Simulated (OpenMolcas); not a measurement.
# BNH4 (SMILES BN): HF/def2-TZVP (Cholesky decomposition)

Aim: the vertical singlet–triplet gap of BNH4 at HF/def2-TZVP (Cholesky decomposition), from 2 runs. 

The results are computed with OpenMolcas 26.06.

### 1 The molecule

BNH4 has 6 atoms, charge 0, and is taken as a singlet. SMILES: `BN`. Geometry: relaxed at PBE0-D4/def2-TZVP.

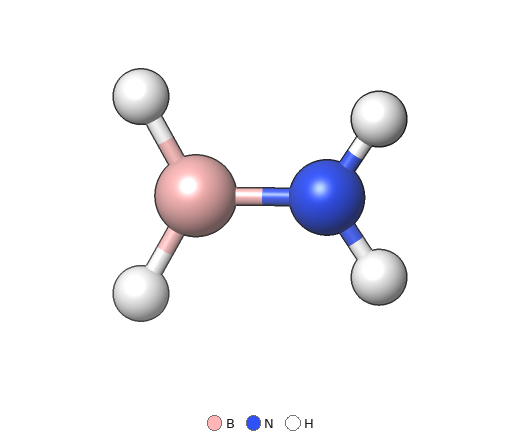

Viewed from a chosen angle; boron pink, nitrogen blue, hydrogen white.

### 2 The energy at HF/def2-TZVP (Cholesky decomposition)

Contents of job.inp:

```
* BH4N Hartree-Fock

&GATEWAY
  BasLib
  $CurrDir
  Coord
  6
  angstrom
  B       -0.128200      -0.679600      -0.025600
  N        0.146100       0.677400       0.010800
  H        0.225800      -1.368000       0.887500
  H       -0.712000      -1.128700      -0.969200
  H       -0.121600       1.313700      -0.720800
  H        0.632000       1.121400       0.771300
  Basis
  def2-TZVP
  Group
  NoSym

&SEWARD
  Medium

&SCF
  PrOrbitals
  0
```

The basis set def2-TZVP is read from a file made from the Basis Set Exchange's data (not shown).

The run is started by

```sh
export MOLCAS_MEM=1860
pymolcas job.inp > job.log
```

What it wrote:

```text
--- Start Module: gateway ---
[...]
--- Stop Module: gateway /rc=_RC_ALL_IS_WELL_ ---
--- Start Module: seward ---
[...]
      Basis functions           86
--- Stop Module: seward /rc=_RC_ALL_IS_WELL_ ---
[...]
--- Start Module: scf ---
[...]
       Convergence after  10 Iterations
[...]
::    Total SCF energy                                -81.5276286956
[...]
      Total spin, S                                     0.0000000000
[...]
      Total electronic charge=   16.000000
      Total            charge=   -0.000000
[...]
      Dipole Moment (debye):
      Origin of the operator (angstrom)=    0.0227    0.0669   -0.0056
                   X=  3.4376E-01               Y=  1.7022E+00               Z=  4.5585E-02           Total=  1.7371E+00
      Quadrupole Moment (debye*angstrom):
[...]
--- Stop Module: scf /rc=_RC_ALL_IS_WELL_ ---
[...]
```

It took 3.6 s on 1 thread of Arm Neoverse V2, shared host; peak memory 0.092 GiB.

### 3 The triplet, same level

Contents of job.inp:

```
>>> EXPORT MOLCAS_PRINT=2
&GATEWAY
BasLib
$CurrDir
Coord
6
angstrom
B       -0.128200      -0.679600      -0.025600
N        0.146100       0.677400       0.010800
H        0.225800      -1.368000       0.887500
H       -0.712000      -1.128700      -0.969200
H       -0.121600       1.313700      -0.720800
H        0.632000       1.121400       0.771300
Basis
def2-TZVP
Group
NoSym
&SEWARD
Medium
&SCF
UHF
Spin
3
PrOrbitals
0
```

The basis set def2-TZVP is read from a file made from the Basis Set Exchange's data (not shown).

The run is started by

```sh
export MOLCAS_MEM=1860
pymolcas job.inp > job.log
```

What it wrote:

```text
--- Start Module: gateway ---
[...]
--- Stop Module: gateway /rc=_RC_ALL_IS_WELL_ ---
--- Start Module: seward ---
[...]
      Basis functions           86
--- Stop Module: seward /rc=_RC_ALL_IS_WELL_ ---
[...]
--- Start Module: scf ---
[...]
       Convergence after  15 Iterations
[...]
::    Total SCF energy                                -81.3241907916
[...]
      Total spin, S                                     1.0070528677
[...]
      Total electronic charge=   16.000000
      Total            charge=   -0.000000
[...]
      Dipole Moment (debye):
      Origin of the operator (angstrom)=    0.0227    0.0669   -0.0056
                   X=  1.2507E+00               Y=  6.1876E+00               Z=  1.6570E-01           Total=  6.3149E+00
      Quadrupole Moment (debye*angstrom):
[...]
--- Stop Module: scf /rc=_RC_ALL_IS_WELL_ ---
[...]
```

It took 6.3 s on 1 thread of Arm Neoverse V2, shared host; peak memory 0.092 GiB.

### 4 Summary of results

Level: HF/def2-TZVP (Cholesky decomposition).

| quantity | value |
| --- | --- |
| singlet: total energy | -81.52763 Eh |
| singlet: dipole moment | 1.74 D |
| singlet: HOMO energy | -11.98 eV |
| singlet: LUMO energy | 3.30 eV |
| singlet: HOMO–LUMO gap | 15.27 eV |
| triplet: total energy | -81.32419 Eh |
| triplet: dipole moment | 6.31 D |
| triplet: HOMO energy (highest over α and β) | -4.97 eV |
| triplet: LUMO energy (lowest over α and β) | -0.62 eV |
| triplet: ⟨S²⟩ | 2.021 |
| vertical energy of the triplet above the singlet | 5.536 eV |

At this shape the triplet lies 5.54 eV (534 kJ/mol) above the singlet.
